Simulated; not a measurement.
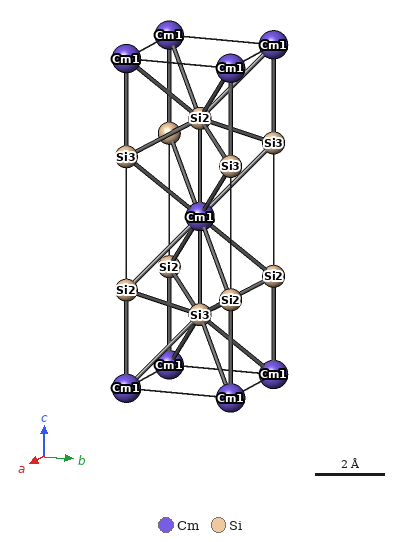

**Figure 1.** The starting structure (ball-and-stick view of the cell 2 times as large as that of the calculation, set on its symmetry axes, seen slightly off an axis; atoms are numbered from 1 in the order of the input).

**Run report: CmSi2, geometry relaxation (part 1 of 2)**

- system: CmSi2 (I4/mmm, 3 atoms in the cell)
- method: DFT PBEsol, scalar-relativistic, plane waves, PAW, spin-polarised

The structure was built on a prototype by a generator; it need not be a known phase. It belongs to a series of runs on one base structure; here: volume × 0.980. Figures and captions count atoms from 1; the log counts them from 0 in places.

### What the program printed
```
basis.fft_grid_basis auto: the FFT boxes are laid along the combinations [[1, 0, 1], [0, 1, 1], [0, 0, 1]] of the cell's own vectors, 3.310, 3.310 and 5.490 Å long. The dense box has 24×24×40 points. Along the cell's own vectors, as sized, it would have 40×40×40, 2.78 times as many. Of the 16 symmetry operations that the crystal satisfies within crystal.symmetry.tolerance (time reversal apart; of a slab, those that keep its plane) the dense box along the cell's own vectors carries 16, and the one as laid loses 12 of those. basis.fft_grid_basis: typed keeps the cell's own vectors: state it where this run's energies or levels are differenced outside the engine with another run's, or held beside a run that keeps those vectors.
Cm: projections on atomic orbitals take those of the free atom [Xe 4f14 5d10] 5f7 6s2 6p6 6d1 7s2, of charge +0.00 (hamiltonian.pseudopotentials.projection_atoms); the dataset's partial waves leave at most 1.5e-4 of an orbital's norm unspanned inside its sphere
Engine: dft, aarch64-unknown-linux-gnu
Pseudopotentials: kind: paw
Pseudopotential: Cm, paw, valence charge 18, recommended cutoff 420 eV (normal), Cm.paw
Pseudopotential: Si, paw, valence charge 4, recommended cutoff 420 eV (normal), Si.paw
Functional definition: PBEsol
  exchange = pbesol_x
  correlation = pbesol_c
Crystal: 3 atoms, lattice volume = 54.401 Å³
Basis set: ecut = 420 eV, 1093 PW (Γ), FFT grids on a1+a3, a2+a3, a3, exchange–correlation on 48×48×80 points (8 copies of the dense FFT grid, shifted against one another)
Bands: 21, of which v1, the nominal top of the filled ones, is band 13 counted from 1 (12 counted from 0)
Symmetry: 16 space group operations
Space group: I4/mmm (ITA 139), of the structure as read, at distance tolerance 3.8e-5 Å
Magnetic group: BNS 139.531 (UNI 1191), of the structure as read, at distance tolerance 3.8e-5 Å
k-points: 244 of 2744
Non-local potential: Cm, projectors of the file, l = 0: 3, l = 1: 2, l = 2: 2, l = 3: 3
Non-local potential: Si, projectors of the file, l = 0: 2, l = 1: 2, l = 2: 2
PAW form: soft (Blöchl's): semilocal exchange-correlation on the pseudo side does not see the compensation charge
PAW frozen core: Cm, regenerated for the run's functional, and the local potential with it (the file was generated under x = pbe(κ = 0.804, μ = 0.2195149727645171), c = pbe(β = 0.06672455060314922))
PAW frozen core: Si, regenerated for the run's functional, and the local potential with it (the file was generated under x = pbe(κ = 0.804, μ = 0.2195149727645171), c = pbe(β = 0.06672455060314922))
PAW one-centre angular grid: Cm, 590 points (default); XC on 64 Gauss nodes
PAW one-centre angular grid: Si, 110 points (default); XC on 64 Gauss nodes
Initial density: superposition of atomic densities (chi_scale 0.1, normalization cell, long waves kept (reshape's long-wave potential 0.00 eV rms))
Starting moments: Σ|m| = 7.37 μB on 1 of 3 sites
Initial wavefunctions: pseudopotential atomic-orbital guess
Functional: x = pbesol(κ = 0.804, μ = 0.12345679012345678), c = pbesol(β = 0.046)
iter 1 solved again at ethr=1.98e-3 eV; its pass at ethr=3.10e-3 eV (dr2=5.14e-1 eV) is discarded
SCF iter   1: F=—  HF=-17237.971447 eV  |F-HF|=—  |Δ(HF+E_count)|=         —  Δρ=2.79e-2 (↑2.79e-2 ↓1.20e-2)  dr2=5.18e-1  dr2_m=7.47e-2  M=7.068 μB ∫|m|=7.138 μB  β_m=0.30  ethr=1.98e-3  ⟨swp⟩=1.0  Hψ=64816  notcnv=0
Mixer restart at iter 1: flushing history
preconditioner: auto → Kerker (q_TF=auto, 2.412 Å⁻¹)  [metal: Δε(μ)=0.005 eV  Ē_g=10.097 eV  σ=0.050 eV  W_gap=0.06  n_scr=10 (ndim 8)  ℏωp=24.7 eV  f_vac=0.000  D(μ)=2.13/eV (n_scr^D=12)]
spin=Collinear: Kerker preconditioning applied to the charge; magnetization (m = ρ↑ − ρ↓) channel mixes plain (no charge-response kernel on spin).
SCF iter   2: F=—  HF=-17237.891697 eV  |F-HF|=—  |Δ(HF+E_count)|=   7.98e-2  Δρ=1.73e-2 (↑1.73e-2 ↓9.39e-3)  dr2=2.44e-1  dr2_m=2.41e-2  M=7.091 μB ∫|m|=7.172 μB  β_m=0.56  ethr=1.98e-3  ⟨swp⟩=2.0  Hψ=13858  notcnv=0
SCF iter   3: F=—  HF=-17237.812853 eV  |F-HF|=—  |Δ(HF+E_count)|=   7.88e-2  Δρ=3.06e-3 (↑2.64e-3 ↓3.06e-3)  dr2=1.34e-2  dr2_m=6.01e-4  M=7.127 μB ∫|m|=7.229 μB  β_m=0.69  ethr=9.37e-4  ⟨swp⟩=2.7  Hψ=21201  notcnv=0  defer=80
SCF iter   4: F=—  HF=-17237.811729 eV  |F-HF|=—  |Δ(HF+E_count)|=   1.12e-3  Δρ=1.52e-3 (↑1.52e-3 ↓9.52e-4)  dr2=2.45e-3  dr2_m=1.11e-4  M=7.134 μB ∫|m|=7.241 μB  β_m=0.85  ethr=5.14e-5  ⟨swp⟩=2.3  Hψ=18965  notcnv=0  defer=107
SCF iter   5: F=—  HF=-17237.814191 eV  |F-HF|=—  |Δ(HF+E_count)|=   2.46e-3  Δρ=6.89e-4 (↑2.16e-4 ↓6.89e-4)  dr2=3.11e-4  dr2_m=7.37e-5  M=7.127 μB ∫|m|=7.234 μB  β_m=0.92  ethr=9.42e-6  ⟨swp⟩=2.0  Hψ=18354  notcnv=0  defer=109
SCF iter   6: F=—  HF=-17237.814614 eV  |F-HF|=—  |Δ(HF+E_count)|=   4.22e-4  Δρ=1.61e-4 (↑6.02e-5 ↓1.61e-4)  dr2=1.60e-5  dr2_m=4.88e-6  M=7.123 μB ∫|m|=7.230 μB  β_m=0.96  ethr=1.20e-6  ⟨swp⟩=2.0  Hψ=16637  notcnv=0  defer=110
SCF iter   7: F=—  HF=-17237.814630 eV  |F-HF|=—  |Δ(HF+E_count)|=   1.59e-5  Δρ=1.62e-5 (↑1.62e-5 ↓1.21e-5)  dr2=3.19e-7  dr2_m=3.95e-8  M=7.123 μB ∫|m|=7.229 μB  β_m=0.98  ethr=6.14e-8  ⟨swp⟩=2.0  Hψ=16440  notcnv=0  defer=112
SCF iter   8: F=—  HF=-17237.814630 eV  |F-HF|=—  |Δ(HF+E_count)|=   1.63e-7  Δρ=3.46e-6 (↑3.46e-6 ↓3.31e-6)  dr2=1.58e-8  dr2_m=3.13e-9  M=7.123 μB ∫|m|=7.229 μB  β_m=0.99  ethr=1.23e-9  ⟨swp⟩=2.2  Hψ=16277  notcnv=0  defer=113
SCF iter   9: F=-17237.814630 eV  HF=-17237.814630 eV  |F-HF|=3.15e-9  |Δ(HF+E_count)|=   7.74e-9  Δρ=1.92e-6 (↑1.09e-6 ↓1.92e-6)  dr2=4.62e-9  dr2_m=3.18e-10  M=7.123 μB ∫|m|=7.229 μB  ethr=6.07e-11  ⟨swp⟩=2.8  Hψ=33425  notcnv=0
the search or the solves at the SCF's close seem to have found levels that the self-consistency loop had missed (the run counts 1). By its estimate they hold under 1e-12 electrons; where the run keeps them, the occupations were computed again with them
SCF 1 converged in 9 iterations: F = -17237.814630 eV  dr2 = 4.62e-9
  greatest PAW one-centre occupation: 0.995 electrons in one spin orbital (limit 2), on the Cm atom at site 0 (counted from 0), in its partial waves of l = 0
relax step   1: F+E_penalty+E_count = -17237.81462977 eV  Δ(F+E_penalty+E_count) = +0.000e0 eV  max|allowed force component| = 4.965e-2 eV/Å  Δτ_max = 0.0000 Å  P = +1.890 GPa  Ω = 54.401 Å³  fix = [volume]  reactions: volume +1.890 GPa  (9 SCF iters, dr2 threshold 1.00e-7 eV, accepted)
Initial density: handed on by an earlier stage of this run
Starting moments: Σ|m| = 7.37 μB on 1 of 3 sites; this step starts from the density that it was given
Initial wavefunctions: those handed on with the density
iter 1 solved again at ethr=1.55e-6 eV; its pass at ethr=3.10e-3 eV (dr2=4.02e-4 eV) is discarded
SCF iter   1: F=—  HF=-17237.815015 eV  |F-HF|=—  |Δ(HF+E_count)|=         —  Δρ=3.19e-4 (↑2.69e-4 ↓3.19e-4)  dr2=4.32e-4  dr2_m=1.58e-5  M=7.121 μB ∫|m|=7.229 μB  β_m=0.65  ethr=1.55e-6  ⟨swp⟩=2.4  Hψ=53564  notcnv=0
preconditioner: auto → Kerker (q_TF=auto, 2.412 Å⁻¹)  [metal: Δε(μ)=0.001 eV  Ē_g=10.173 eV  σ=0.050 eV  W_gap=0.01  n_scr=10 (ndim 8)  ℏωp=24.7 eV  f_vac=0.000  D(μ)=2.19/eV (n_scr^D=24)]
spin=Collinear: Kerker preconditioning applied to the charge; magnetization (m = ρ↑ − ρ↓) channel mixes plain (no charge-response kernel on spin).
SCF iter   2: F=—  HF=-17237.814953 eV  |F-HF|=—  |Δ(HF+E_count)|=   6.13e-5  Δρ=1.47e-4 (↑1.11e-4 ↓1.47e-4)  dr2=7.32e-5  dr2_m=2.97e-6  M=7.120 μB ∫|m|=7.228 μB  β_m=0.65  ethr=1.55e-6  ⟨swp⟩=1.3  Hψ=10589  notcnv=0
SCF iter   3: F=—  HF=-17237.814937 eV  |F-HF|=—  |Δ(HF+E_count)|=   1.66e-5  Δρ=4.48e-5 (↑4.48e-5 ↓3.02e-5)  dr2=2.98e-6  dr2_m=3.20e-7  M=7.119 μB ∫|m|=7.227 μB  β_m=0.66  ethr=2.82e-7  ⟨swp⟩=2.3  Hψ=15073  notcnv=0
SCF iter   4: F=—  HF=-17237.814936 eV  |F-HF|=—  |Δ(HF+E_count)|=   5.03e-7  Δρ=1.58e-5 (↑1.54e-5 ↓1.58e-5)  dr2=3.93e-7  dr2_m=5.34e-8  M=7.119 μB ∫|m|=7.226 μB  β_m=0.76  ethr=1.14e-8  ⟨swp⟩=2.3  Hψ=15160  notcnv=0
SCF iter   5: F=—  HF=-17237.814936 eV  |F-HF|=—  |Δ(HF+E_count)|=   2.67e-7  Δρ=6.30e-6 (↑4.29e-6 ↓6.30e-6)  dr2=8.58e-8  dr2_m=3.46e-9  M=7.119 μB ∫|m|=7.226 μB  β_m=0.88  ethr=1.51e-9  ⟨swp⟩=2.1  Hψ=16056  notcnv=0
SCF iter   6: F=-17237.814936 eV  HF=-17237.814936 eV  |F-HF|=4.27e-9  |Δ(HF+E_count)|=   1.55e-8  Δρ=2.00e-6 (↑2.00e-6 ↓1.02e-6)  dr2=6.90e-9  dr2_m=3.43e-10  M=7.118 μB ∫|m|=7.226 μB  ethr=3.30e-10  ⟨swp⟩=2.0  Hψ=33164  notcnv=0
the search or the solves at the SCF's close seem to have found levels that the self-consistency loop had missed (the run counts 1). By its estimate they hold under 1e-12 electrons; where the run keeps them, the occupations were computed again with them
SCF 2 converged in 6 iterations: F = -17237.814936 eV  dr2 = 6.90e-9
relax step   2: F+E_penalty+E_count = -17237.81493647 eV  Δ(F+E_penalty+E_count) = -3.067e-4 eV  max|allowed force component| = 8.832e-3 eV/Å  Δτ_max = 0.0046 Å  P = +1.769 GPa  Ω = 54.401 Å³  fix = [volume]  reactions: volume +1.769 GPa  (6 SCF iters, dr2 threshold 1.54e-7 eV, accepted)
iter 1 solved again at ethr=2.98e-8 eV; its pass at ethr=3.10e-3 eV (dr2=7.76e-6 eV) is discarded
SCF iter   1: F=—  HF=-17237.814955 eV  |F-HF|=—  |Δ(HF+E_count)|=         —  Δρ=1.19e-4 (↑1.08e-4 ↓1.19e-4)  dr2=8.93e-6  dr2_m=4.81e-6  M=7.118 μB ∫|m|=7.226 μB  β_m=0.65  ethr=2.98e-8  ⟨swp⟩=2.3  Hψ=56990  notcnv=0
preconditioner: auto → Kerker (q_TF=auto, 2.412 Å⁻¹)  [metal: Δε(μ)=0.002 eV  Ē_g=10.171 eV  σ=0.050 eV  W_gap=0.02  n_scr=10 (ndim 8)  ℏωp=24.7 eV  f_vac=0.000  D(μ)=2.18/eV (n_scr^D=24)]
spin=Collinear: Kerker preconditioning applied to the charge; magnetization (m = ρ↑ − ρ↓) channel mixes plain (no charge-response kernel on spin).
SCF iter   2: F=—  HF=-17237.814955 eV  |F-HF|=—  |Δ(HF+E_count)|=   7.08e-7  Δρ=4.77e-5 (↑4.28e-5 ↓4.77e-5)  dr2=1.72e-6  dr2_m=6.88e-7  M=7.118 μB ∫|m|=7.226 μB  β_m=0.65  ethr=2.98e-8  ⟨swp⟩=2.3  Hψ=14707  notcnv=0
SCF iter   3: F=—  HF=-17237.814955 eV  |F-HF|=—  |Δ(HF+E_count)|=   2.16e-7  Δρ=1.13e-5 (↑6.31e-6 ↓1.13e-5)  dr2=8.85e-8  dr2_m=2.53e-8  M=7.118 μB ∫|m|=7.227 μB  β_m=0.82  ethr=6.62e-9  ⟨swp⟩=2.4  Hψ=15668  notcnv=0
SCF iter   4: F=—  HF=-17237.814956 eV  |F-HF|=—  |Δ(HF+E_count)|=   1.14e-7  Δρ=3.18e-6 (↑2.45e-6 ↓3.18e-6)  dr2=3.80e-9  dr2_m=3.44e-9  M=7.118 μB ∫|m|=7.227 μB  β_m=0.91  ethr=3.40e-10  ⟨swp⟩=2.0  Hψ=16499  notcnv=0
SCF iter   5: F=-17237.814956 eV  HF=-17237.814956 eV  |F-HF|=8.07e-9  |Δ(HF+E_count)|=   4.82e-9  Δρ=1.81e-6 (↑1.64e-6 ↓1.81e-6)  dr2=7.84e-9  dr2_m=1.04e-10  M=7.118 μB ∫|m|=7.227 μB  ethr=1.46e-11  ⟨swp⟩=2.0  Hψ=31132  notcnv=0
SCF 3 converged in 5 iterations: F = -17237.814956 eV  dr2 = 7.84e-9
relax step   3: F+E_penalty+E_count = -17237.81495557 eV  Δ(F+E_penalty+E_count) = -1.911e-5 eV  max|allowed force component| = 5.870e-3 eV/Å  Δτ_max = 0.0015 Å  P = +1.762 GPa  Ω = 54.401 Å³  energy of the carried Pulay correction = +2.233e-15 eV  fix = [volume]  reactions: volume +1.762 GPa  (5 SCF iters, dr2 threshold 3.02e-8 eV, accepted)
Initial wavefunctions: pseudopotential atomic-orbital guess (no wavefunctions were taken with the density)
iter 1 solved again at ethr=7.72e-8 eV; its pass at ethr=3.10e-3 eV (dr2=2.01e-5 eV) is discarded
SCF iter   1: F=—  HF=-17237.814954 eV  |F-HF|=—  |Δ(HF+E_count)|=         —  Δρ=2.52e-6 (↑2.52e-6 ↓1.52e-6)  dr2=2.93e-9  dr2_m=6.74e-10  M=7.118 μB ∫|m|=7.227 μB  β_m=0.65  ethr=7.72e-8  ⟨swp⟩=3.0  Hψ=79859  notcnv=0
eigensolver tolerance schedule: the retry pair's looser diagonalisation over-reported the residual by 6839.67 of it (diagonalisation noise at 0.21 of the residual, at the tolerance the schedule requests for it); recorded, not acted on — ethr = c·dr2/N_el stays at c = 1.0e-1
preconditioner: auto → Kerker (q_TF=auto, 2.412 Å⁻¹)  [metal: Δε(μ)=0.001 eV  Ē_g=10.170 eV  σ=0.050 eV  W_gap=0.01  n_scr=10 (ndim 8)  ℏωp=24.7 eV  f_vac=0.000  D(μ)=2.18/eV (n_scr^D=24)]
spin=Collinear: Kerker preconditioning applied to the charge; magnetization (m = ρ↑ − ρ↓) channel mixes plain (no charge-response kernel on spin).
SCF iter   2: F=—  HF=-17237.814954 eV  |F-HF|=—  |Δ(HF+E_count)|=   4.18e-7  Δρ=9.50e-7 (↑9.50e-7 ↓6.64e-7)  dr2=1.30e-10  dr2_m=1.73e-10  M=7.118 μB ∫|m|=7.227 μB  β_m=0.48  ethr=1.13e-11  ⟨swp⟩=2.8  Hψ=18427  notcnv=0
SCF iter   3: F=—  HF=-17237.814954 eV  |F-HF|=—  |Δ(HF+E_count)|=  1.46e-10  Δρ=5.12e-7 (↑5.12e-7 ↓3.77e-7)  dr2=5.71e-11  dr2_m=4.82e-11  M=7.118 μB ∫|m|=7.227 μB  β_m=0.71  ethr=1.00e-12  ⟨swp⟩=1.7  Hψ=13097  notcnv=0
SCF iter   4: F=-17237.814954 eV  HF=-17237.814954 eV  |F-HF|=2.55e-11  |Δ(HF+E_count)|=  1.06e-10  Δρ=1.50e-7 (↑1.43e-7 ↓1.50e-7)  dr2=3.75e-11  dr2_m=1.27e-12  M=7.118 μB ∫|m|=7.227 μB  ethr=1.00e-12  ⟨swp⟩=2.5  Hψ=29502  notcnv=0
SCF 4 converged in 4 iterations: F = -17237.814954 eV  dr2 = 3.75e-11
relax step   4: F+E_penalty+E_count = -17237.81495399 eV  Δ(F+E_penalty+E_count) = +1.585e-6 eV  max|allowed force component| = 5.860e-3 eV/Å  Δτ_max = 0.0000 Å  P = +1.763 GPa  Ω = 54.401 Å³  fix = [volume]  reactions: volume +1.763 GPa  stress off target by 5.40e-2 GPa on what of the cell is left free  SCF on the basis re-selected at this cell (its energy is not comparable with the rows above)  (4 SCF iters)
```

A run of the PBEsol fixed-volume relaxation behind this (3 atoms in its input) took 35 s of wall time on 4 threads of Arm Neoverse V1. Command: `dft run input.yaml --threads 4 --pin off --max-ram 4096MiB --backend cpu --events-out ev --progress --plain --runs-dir out`. The host was shared, and the program was a development build.
